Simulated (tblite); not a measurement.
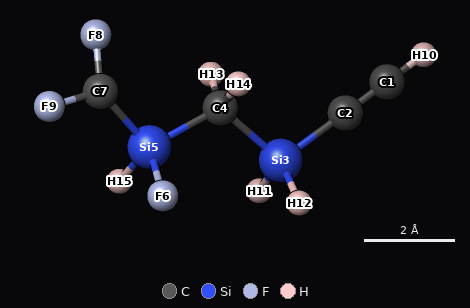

Fig. 1: The input geometry (ball-and-stick view, seen at a tilt; atoms are numbered from 1 in the order of the input). Bond lengths as drawn: C–C 1.20 Å, C–F 1.33 to 1.34 Å, C–H 1.05 to 1.09 Å, C–Si 1.85 to 1.91 Å, F–Si 1.61 Å and H–Si 1.46 to 1.47 Å.

# Frequency calculation of C$_{4}$H$_{6}$F$_{3}$Si$_{2}$

C$_{4}$H$_{6}$F$_{3}$Si$_{2}$, multiplicity 2, computed with GFN2-xTB harmonic vibrations, gas phase (tblite 0.8.0).

It belongs to a series of runs on one base structure; here: H removed from sp3 C.

### What the program printed
```
mode    cm-1     km/mol
  1      22.2      0.03
  2      29.7      0.34
  3      42.4      2.02
  4      48.9      0.77
  5     100.0      0.61
  6     130.7      5.95
  7     186.1      8.66
  8     191.3      6.40
  9     214.5      1.78
 10     244.4      8.07
 11     259.8      4.57
 12     281.4     11.06
 13     422.4     51.55
 14     451.5     49.69
 15     552.7     20.18
 16     612.8    166.90
 17     620.1     48.86
 18     646.9     21.92
 19     658.3    172.22
 20     681.4     32.40
 21     684.9     25.10
 22     694.9     83.90
 23     706.5    136.94
 24     731.8    174.30
 25     768.2    207.74
 26     795.5    297.66
 27     858.2    257.30
 28    1012.2      0.41
 29    1134.8    293.25
 30    1137.0     87.01
 31    1277.1     64.08
 32    1439.0      2.13
 33    2207.9     60.16
 34    2213.7    296.57
 35    2255.6    266.07
 36    2298.4    242.45
 37    2971.0     19.45
 38    2994.2     13.44
 39    3353.7      1.10
```

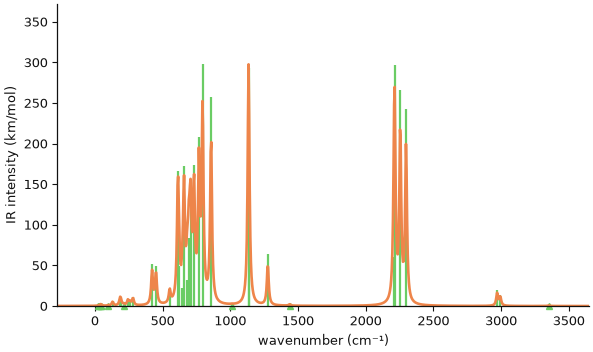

Fig. 2: Harmonic infrared spectrum, unscaled: sticks (degenerate modes added up, dark ones marked on the axis) with a Lorentzian envelope of 16 cm⁻¹ full width, scaled to the tallest stick. 39 modes from 22 to 3354 cm⁻¹, none imaginary. The strongest line is at 796 cm⁻¹ (298 km/mol).

This output came from the following input.

### Input
```
{"job": {"kind": "ir", "xc": "GFN2-xTB", "basis": "xTB"}, "charge": 0, "multiplicity": 2}
C     -3.987916    -0.582278     0.147318
C     -2.950666     0.021332     0.222247
Si    -1.349243     0.942885     0.331794
C      0.027295    -0.291920    -0.150835
Si     1.754071     0.450850    -0.142415
F      2.107235     1.024231     1.322066
C      2.989273    -0.944418    -0.358410
F      2.766121    -1.962368    -1.193441
F      4.306704    -0.769394    -0.258345
H     -4.896398    -1.109764     0.083209
H     -1.381042     2.052164    -0.630027
H     -1.160722     1.418435     1.703616
H     -0.194861    -0.699844    -1.136266
H     -0.008243    -1.136131     0.539687
H      1.973978     1.594210    -1.019074
```

The first line tells a small driver script what to run in tblite; the rest is the geometry in Å.

Launched with:
```bash
OMP_NUM_THREADS=1 python <driver script> task.json out
```

### Results in brief

| quantity | value |
| --- | --- |
| outcome | converged |
| total energy | −794.1069 eV |
| zero-point energy | 51.3680 kcal/mol |
| hardware | 1 CPU thread, shared host |
| wall time | 0.54 s |
| peak memory | 0.18 GiB |

Hardware: one thread of Arm Neoverse V2. The machine was shared with other jobs.
